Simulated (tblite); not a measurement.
# CH6OSi2 (SMILES C1O[SiH2][SiH2]1): GFN2-xTB

What is the energy change on altering one bond length of CH6OSi2 at GFN2-xTB? Input form: a Python script.

The results are computed with tblite 0.8.0.

20 further runs of the same task are left out: 20 set aside as unsound or not needed.

### 1 Starting point

CH6OSi2 has 10 atoms, charge 0, and is taken as a singlet. As SMILES, `C1O[SiH2][SiH2]1`. The shape was relaxed beforehand at GFN2-xTB.

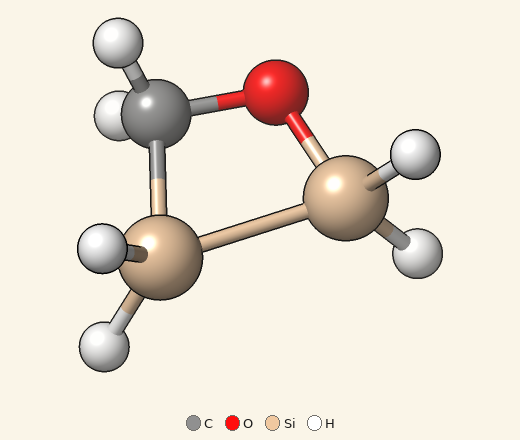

The structure, seen from a chosen angle (carbon grey, oxygen red, silicon light orange, hydrogen white).

### 2 Vibrational wavenumbers at GFN2-xTB

The input, geom.xyz:

```xyz
10
start geometry
C     -0.767841     0.707043    -0.597347
O     -0.757276    -0.697386    -0.903007
Si     0.376359    -1.431455     0.047041
Si     0.599567     0.767495     0.766738
H     -0.554042     1.256488    -1.516795
H     -1.777025     0.978136    -0.279520
H      1.396128    -2.053262    -0.799796
H     -0.271486    -2.440289     0.887134
H      0.053830     1.267415     2.032126
H      1.701776     1.645816     0.363425
```

The input, xtb_job.py:

```python
import json
import numpy as np
from tblite.interface import Calculator
from tblite.interface import symbols_to_numbers
from ase.data import atomic_masses

symbols = list(map(str, np.loadtxt("geom.xyz", skiprows=2, usecols=0, dtype=str, ndmin=1)))
numbers = np.array(symbols_to_numbers(symbols))
positions = np.loadtxt("geom.xyz", skiprows=2, usecols=(1, 2, 3), ndmin=2) / 0.5291772

xtb = Calculator("GFN2-xTB", numbers, positions, charge=0, uhf=0)
xtb.set("verbosity", 0)
xtb.set("accuracy", 0.01)
res = xtb.singlepoint()
h = 0.005  # bohr
n = positions.size
H, D = np.zeros((n, n)), np.zeros((n, 3))
for a in range(n):
    g, d = [], []
    for sign in (1, -1):
        x = positions.ravel().copy()
        x[a] += sign * h
        xtb.update(x.reshape(-1, 3))
        y = xtb.singlepoint()
        g.append(y.get('gradient').ravel())
        d.append(y.get('dipole'))
    H[a], D[a] = (g[0] - g[1]) / (2 * h), (d[0] - d[1]) / (2 * h)
mass = np.repeat(atomic_masses[numbers], 3)
H = (H + H.T) / 2 / np.sqrt(np.outer(mass, mass))
# project out translations and rotations
com = positions - atomic_masses[numbers] @ positions / atomic_masses[numbers].sum()
T = [np.tile(v, len(numbers)) for v in np.eye(3)] + [np.cross(com, v).ravel() for v in np.eye(3)]
U, sv, _ = np.linalg.svd((np.array(T) * np.sqrt(mass)).T)
Q = U[:, (sv > 1e-3 * sv.max()).sum():]
w, V = np.linalg.eigh(Q.T @ H @ Q)
freq = np.sign(w) * np.sqrt(np.abs(w)) * 5140.487
inten = (((Q @ V).T / np.sqrt(mass)) @ D) ** 2
inten = inten.sum(axis=1) * 974.88
print(f"E = {res.get('energy'):.8f} Eh, max gradient {np.abs(res.get('gradient')).max():.2e} Eh/bohr")
print("mode   frequency/cm^-1   IR/(km/mol)")
for i, (v, s) in enumerate(zip(freq, inten), 1):
    print(f"{i:4d} {v:14.2f} {s:14.3f}")
zpe = freq[freq > 0].sum() / 2 / 219474.63
print(f"imaginary modes: {(freq < -10).sum()}, zero-point energy {zpe:.6f} Eh = {zpe * 2625.4996:.4f} kJ/mol")
out = {k: np.asarray(res.get(k)).tolist() for k in ("energy", "gradient", "charges", "dipole", "orbital-energies", "orbital-occupations")}
out.update(symbols=symbols, positions=(positions * 0.529177210903).tolist(), frequencies=freq.tolist(), intensities=inten.tolist(), zpe=zpe)
json.dump(out, open("results.json", "w"))
```

Run with:

```
python xtb_job.py
```

Log:

```text
E = -12.72362170 Eh, max gradient 2.64e-05 Eh/bohr
mode   frequency/cm^-1   IR/(km/mol)
   1         142.08          5.042
   2         290.47         16.773
   3         396.20          0.006
   4         433.47          2.840
   5         456.57          6.318
   6         486.63          8.220
   7         561.18        434.035
   8         571.95         52.999
   9         669.74        158.687
  10         703.20        102.949
  11         736.24         30.409
  12         776.72         63.124
  13         789.52        386.505
  14         820.62        221.243
  15        1006.30         98.470
  16        1151.00          6.080
  17        1233.95          5.346
  18        1479.85          0.322
  19        2202.37         46.022
  20        2219.68         88.170
  21        2225.31        951.702
  22        2232.35        253.326
  23        2928.10         57.700
  24        2949.17         29.916
imaginary modes: 0, zero-point energy 0.062565 Eh = 164.2633 kJ/mol
```

Wall time 0.69 s (1 thread of Intel Xeon at 2.50GHz (Skylake/Cascade Lake), shared host).

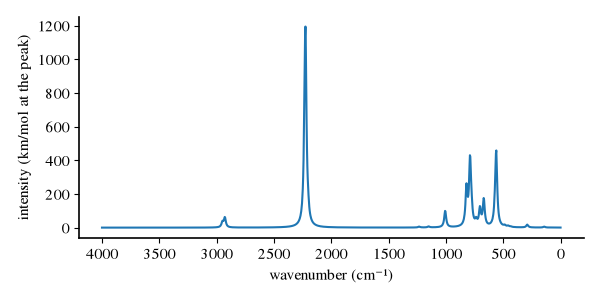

Harmonic infrared spectrum, unscaled, lines broadened by 10 cm⁻¹.

### 3 The distorted shape: energy and forces at GFN2-xTB

The input, run.py:

```python
import json
import numpy as np
from tblite.interface import Calculator

symbols = ["C", "O", "Si", "Si", "H", "H", "H", "H", "H", "H"]
numbers = np.array([6, 8, 14, 14, 1, 1, 1, 1, 1, 1])
positions = np.array([
    [-0.874690, 0.432095, -0.137891],
    [-0.864620, -0.972805, -0.443641],
    [0.269010, -1.706775, 0.507579],
    [0.492630, 0.492465, 1.226349],
    [-0.554240, 1.256470, -1.517760],
    [-1.883240, 0.703955, 0.181089],
    [1.290270, -2.325125, -0.339651],
    [-0.379160, -2.715215, 1.348119],
    [-0.052460, 0.991335, 2.491829],
    [1.595200, 1.370625, 0.823339],
]) / 0.5291772

calc = Calculator("GFN2-xTB", numbers, positions, charge=0, uhf=0)
calc.set("accuracy", 0.1)
calc.add("spin-polarization", 1.0)
sp = calc.singlepoint()

print(f"total energy: {sp.get('energy') * 27.211386:.8f} eV")
eps = np.atleast_2d(sp.get("orbital-energies")) * 27.211386
occ = np.atleast_2d(sp.get("orbital-occupations"))
filled = occ.sum(axis=0) if eps.shape[0] == 1 else occ[0]
homo = np.nonzero(filled > 0.5)[0].max()
print(f"HOMO {eps[0, homo]:.4f} eV")
if homo + 1 < eps.shape[1]:
    print(f"LUMO {eps[0, homo + 1]:.4f} eV, gap {eps[0, homo + 1] - eps[0, homo]:.4f} eV")
mu = sp.get("dipole") * 2.541746
print(f"dipole: {np.linalg.norm(mu):.4f} D, components " + " ".join(f"{c:.4f}" for c in mu))
q = sp.get("charges")
g = sp.get("gradient")
print("atom     charge      dE/dx        dE/dy        dE/dz   (Eh/bohr)")
for i, s in enumerate(symbols):
    print(f"{s:<2}{i + 1:<3} {q[i]:9.4f} {g[i, 0]:12.7f} {g[i, 1]:12.7f} {g[i, 2]:12.7f}")
print(f"gradient norm {np.linalg.norm(g):.6f} Eh/bohr")
out = {k: np.asarray(sp.get(k)).tolist() for k in ("energy", "gradient", "charges", "dipole", "orbital-energies", "orbital-occupations")}
out.update(symbols=symbols, positions=(positions * 0.529177210903).tolist())
json.dump(out, open("results.json", "w"))
```

Run with:

```
python run.py
```

Log:

```text
------------------------------------------------------------
  cycle        total energy    energy error   density error
------------------------------------------------------------
      1     -12.47971042099  -1.2565432E+01   2.4083501E-01
      2     -12.65660226741  -1.7689185E-01   8.3023880E-02
      3     -12.65900781533  -2.4055479E-03   5.2375462E-02
      4     -12.65912573706  -1.1792173E-04   2.0038179E-02
      5     -12.66103257721  -1.9068401E-03   1.1358351E-02
      6     -12.66135361635  -3.2103915E-04   3.5525580E-03
      7     -12.66136290795  -9.2916032E-06   1.2043500E-03
      8     -12.66136741340  -4.5054483E-06   1.1121346E-03
      9     -12.66136963350  -2.2200958E-06   6.5115576E-04
     10     -12.66137102958  -1.3960852E-06   3.2348988E-04
     11     -12.66137166915  -6.3956703E-07   4.7195184E-05
     12     -12.66137167354  -4.3901114E-09   2.5662652E-05
     13     -12.66137167574  -2.2001885E-09   9.1388293E-06
     14     -12.66137167597  -2.2377833E-10   1.4700874E-06
------------------------------------------------------------

 total:                                   0.021 sec
total energy: -344.53347196 eV
HOMO -9.9845 eV
LUMO -6.3674 eV, gap 3.6171 eV
dipole: 2.5022 D, components 1.2447 -0.2059 2.1609
atom     charge      dE/dx        dE/dy        dE/dz   (Eh/bohr)
C 1     -0.0122   -0.0132868   -0.0103657    0.0457772
O 2     -0.4176    0.0031177   -0.0190394    0.0013913
Si3      0.4595   -0.0033337   -0.0004476   -0.0005788
Si4      0.3725   -0.0021695   -0.0037608    0.0057777
H 5     -0.0849    0.0164859    0.0371461   -0.0631739
H 6      0.0268   -0.0029050   -0.0039292    0.0114649
H 7     -0.0873    0.0004623    0.0001116   -0.0002510
H 8     -0.0891    0.0007494   -0.0007834    0.0008100
H 9     -0.0836    0.0005941    0.0000762   -0.0004985
H 10    -0.0842    0.0002856    0.0009922   -0.0007190
gradient norm 0.092843 Eh/bohr
```

Run time: 0.39 s. Hardware: 1 thread of Intel Xeon at 2.50GHz (Skylake/Cascade Lake), shared host.

### 4 Results

Level: GFN2-xTB.

| quantity | value |
| --- | --- |
| first shape: total energy | -12.72362 Eh |
| first shape: dipole moment | 1.92 D |
| first shape: HOMO energy | -9.84 eV |
| first shape: LUMO energy | -6.09 eV |
| first shape: HOMO–LUMO gap | 3.74 eV |
| first shape: largest force on an atom | 0.002 eV/Å |
| first shape: lowest harmonic wavenumber | 142 cm⁻¹ |
| first shape: highest harmonic wavenumber | 2949 cm⁻¹ |
| first shape: zero-point energy | 164.3 kJ/mol |
| distorted shape: total energy | -12.66137 Eh |
| distorted shape: dipole moment | 2.50 D |
| distorted shape: HOMO energy | -9.98 eV |
| distorted shape: LUMO energy | -6.37 eV |
| distorted shape: HOMO–LUMO gap | 3.62 eV |
| distorted shape: largest force on an atom | 3.863 eV/Å |
| energy change with the C1–H5 bond stretched from 1.092 to 1.639 Å | 1.694 eV |

With the C1–H5 bond stretched from 1.092 to 1.639 Å the energy rises by 1.69 eV (39 kcal/mol). All 24 modes (first shape) are real, so the shape is a minimum at this level.
